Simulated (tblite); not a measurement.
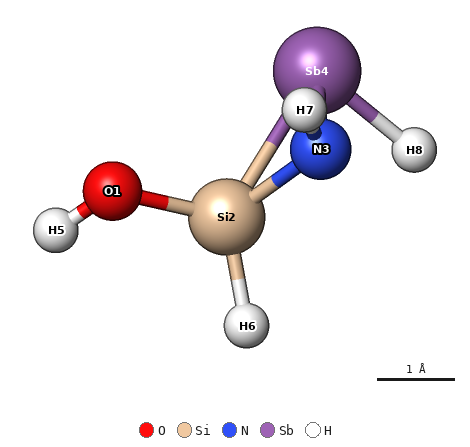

**Figure 1.** The input geometry (ball-and-stick view, seen at an oblique angle; atoms are numbered from 1 in the order of the input). Sticks mark near contacts.

**SiSbNH4O (charge +1): energy and gradient calculation**

System: SiSbNH4O, charge +1, multiplicity 2.
Method: GFN1-xTB, R-SCC (tblite 0.8.0).

The geometry is that of the parent species in another charge or spin state. The geometry comes from this level: GFN2-xTB.

### Input file (calc.py)
```python
# GFN1-xTB energy and gradient with ASE
import json
import numpy as np
from ase import Atoms
from ase.units import Bohr
from tblite.ase import TBLite
from ase.units import kcal, mol as mol_
from ase.units import Debye

molecule = Atoms(["O", "Si", "N", "Sb", "H", "H", "H", "H"], positions=Bohr * np.array([
    [-0.111059, 2.732525, -2.252138],
    [-0.358953, 0.975533, 0.283081],
    [1.871623, -1.358278, 0.438284],
    [-1.357050, -3.579840, -0.517105],
    [-1.134176, 4.202373, -2.424122],
    [-0.542162, 2.468946, 2.574525],
    [3.350106, -1.330443, -0.764186],
    [-1.718328, -4.110816, 2.661660],
]))
start = molecule.get_positions()

molecule.calc = TBLite(
    method="GFN1-xTB",
    charge=1,
    multiplicity=2,
    accuracy=0.1,
    verbosity=0,
)
print(f"Energy: {molecule.get_potential_energy() / (kcal / mol_):.6f} kcal/mol")
print(f"Dipole: {np.linalg.norm(molecule.get_dipole_moment()) / Debye:.4f} D")
print("Charges:", np.round(molecule.get_charges(), 4))
print("Forces (eV/angstrom):")
for a, F in zip(molecule, molecule.get_forces()):
    print(f"{a.symbol:<2} {F[0]:11.6f} {F[1]:11.6f} {F[2]:11.6f}")
json.dump(dict(energy=molecule.get_potential_energy(), forces=molecule.get_forces().tolist(), dipole=molecule.get_dipole_moment().tolist(), charges=molecule.get_charges().tolist(),
               symbols=molecule.get_chemical_symbols(), start=start.tolist(), final=molecule.positions.tolist()), open("results.json", "w"))
```

Run on 1 thread of Intel Xeon @ 2.50GHz (Skylake/Cascade Lake), 189 GiB of memory available, shared host.

Run as:
```bash
python calc.py
```

### What the program printed
```
Energy: -8798.785205 kcal/mol
Dipole: 4.6034 D
Charges: [-0.4617  0.5876 -0.3663  0.4796  0.4157  0.0532  0.268   0.024 ]
Forces (eV/angstrom):
O    -0.769246   -0.744115    1.537261
Si    0.731567    2.027001   -0.297626
N     0.317793   -0.093857    0.012752
Sb   -0.267580   -1.390885    0.240419
H     0.121698    0.602341   -0.740254
H    -0.220617   -0.221589   -0.185448
H     0.215972   -0.288300   -0.138912
H    -0.129587    0.109405   -0.428192
```

### Summary

| quantity | value |
| --- | --- |
| outcome | converged |
| total energy | −14.021757 hartree |
| largest force | 2.175 eV/Å |
| peak memory | 0.067 GiB |

### Notes

The record of the run, not the program, notes: no spin polarisation.

Timing: the tblite run behind this (8 atoms in its input) took 0.44 s (wall time) on one thread of Intel Xeon at 2.5 GHz (Skylake/Cascade Lake). The machine was shared with other jobs.
